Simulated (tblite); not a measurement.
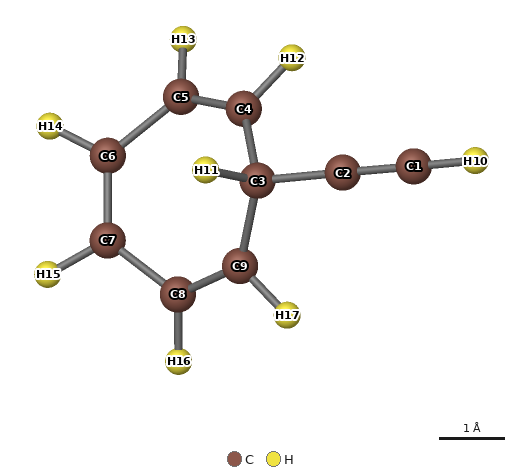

This is the input geometry for a relaxation of C₉H₈. The picture is a ball-and-stick view, seen at a tilt.

Method: GFN2-xTB geometry optimisation, gas phase in tblite.

```xyz
17

C     3.5371   -0.3815   -0.2445
C     2.3453   -0.3145    0.0089
C     0.9427   -0.2689    0.3476
C     0.4608    1.1620    0.2252
C    -0.7693    1.6566    0.2595
C    -2.0144    0.8668    0.3925
C    -2.1831   -0.4010    0.0112
C    -1.2057   -1.2978   -0.6162
C     0.1123   -1.1997   -0.4429
H     4.5694   -0.4316   -0.4627
H     0.7528   -0.5274    1.4274
H     1.2472    1.9114    0.1198
H    -0.8914    2.7347    0.1655
H    -2.8435    1.3786    0.8498
H    -3.1683   -0.8378    0.1931
H    -1.5848   -2.0881   -1.2511
H     0.6858   -1.9498   -0.9930
```

Question: Where does the relaxation end?

Answer: H17 moves most after the best rigid fit: 0.68 Å. Largest moves by element: H 0.68 Å, C 0.40 Å. Some distances before and after: C5–C6 1.480 → 1.435 Å, C7–C8 1.467 → 1.435 Å, C3–H11 1.126 → 1.099 Å, C3–C9 1.477 → 1.503 Å. Bond angles that change, for instance: C3–C9–C8 132.2° → 120.9°, C3–C4–C5 130.2° → 120.8°, C4–C3–C9 111.9° → 102.8°. Among other motions, torsion angles change about C3–C9 by about 25°, C3–C4 by about 25°. The energy falls by 0.379 eV in 57 geometry steps.

History of the run:

| step | E − E(0), eV |
| --- | --- |
| 0 | 0.0000 |
| 1 | 0.0389 |
| 2 | -0.1305 |
| 3 | -0.1646 |
| 4 | -0.1862 |
| 5 | -0.2150 |
| 6 | -0.2258 |
| 7 | -0.2319 |
| 8 | -0.2360 |
| 9 | -0.2412 |
| 10 | -0.2478 |
| 12 | -0.2588 |
| 15 | -0.2707 |
| 17 | -0.2786 |
| 20 | -0.2844 |
| 22 | -0.2877 |
| 25 | -0.3044 |
| 27 | -0.3194 |
| 30 | -0.3377 |
| 32 | -0.3452 |
| 35 | -0.3519 |
| 37 | -0.3556 |
| 40 | -0.3636 |
| 42 | -0.3696 |
| 45 | -0.3754 |
| 47 | -0.3774 |
| 50 | -0.3784 |
| 52 | -0.3786 |
| 55 | -0.3787 |
| 57 | -0.3787 |

Final geometry:

```xyz
17

C     3.4916   -0.5288    0.1217
C     2.3090   -0.3720    0.2133
C     0.8749   -0.1906    0.2803
C     0.4435    1.2040   -0.0767
C    -0.8009    1.6234    0.1812
C    -1.8716    0.7801    0.6315
C    -2.0427   -0.5078    0.2579
C    -1.1775   -1.2151   -0.6425
C     0.1454   -1.0342   -0.7272
H     4.5293   -0.6681    0.0599
H     0.5167   -0.4349    1.2902
H     1.1760    1.8540   -0.5328
H    -1.0515    2.6644    0.0208
H    -2.6605    1.2632    1.1946
H    -2.9619   -1.0084    0.5355
H    -1.6583   -1.9179   -1.3109
H     0.7314   -1.4994   -1.5067
```

The end point in the same view:

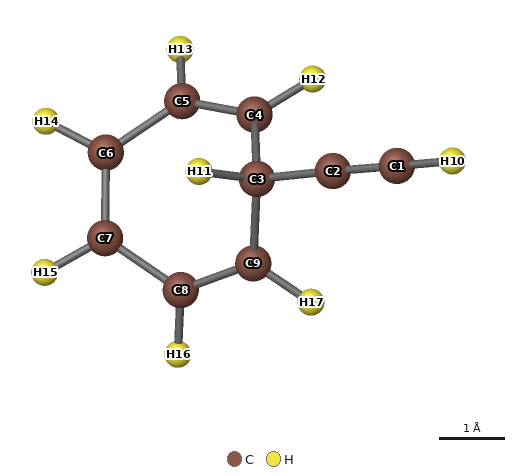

The GFN2-xTB geometry optimisation behind this (17 atoms in its input) needed 0.29 s on one thread of Arm Neoverse V2, with a peak memory of 0.18 GiB. The host was shared with other jobs.
